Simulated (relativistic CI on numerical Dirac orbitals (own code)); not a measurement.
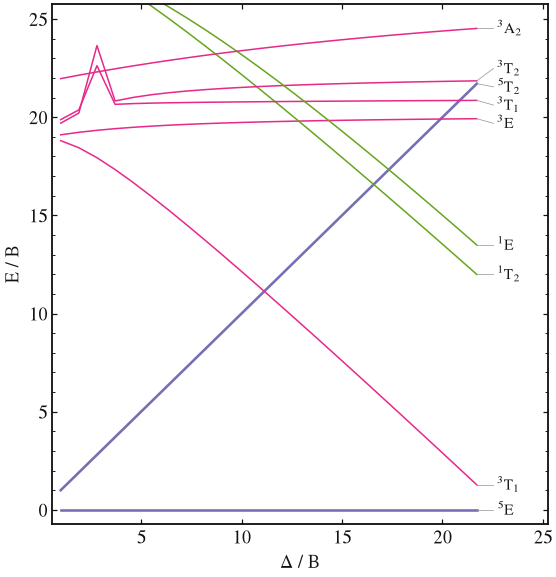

Term energies above the ground term against the cubic field splitting, with B = 410 cm⁻¹, C = 1,530 cm⁻¹. Parametric ligand-field model of a d shell (Racah B and C, crystal field, no spin-orbit coupling), computed by exact diagonalisation. Parity subscripts are left off.

Q: Which d count and geometry does this diagram belong to?

A: d⁶ in a tetrahedral field (d⁴ in an octahedral field gives the same diagram). The ground term is ⁵E over the whole range. At Δ/B = 13.6 the lowest spin-allowed transitions from ⁵E go to ⁵T₂ at 5,580 cm⁻¹ (1790 nm).
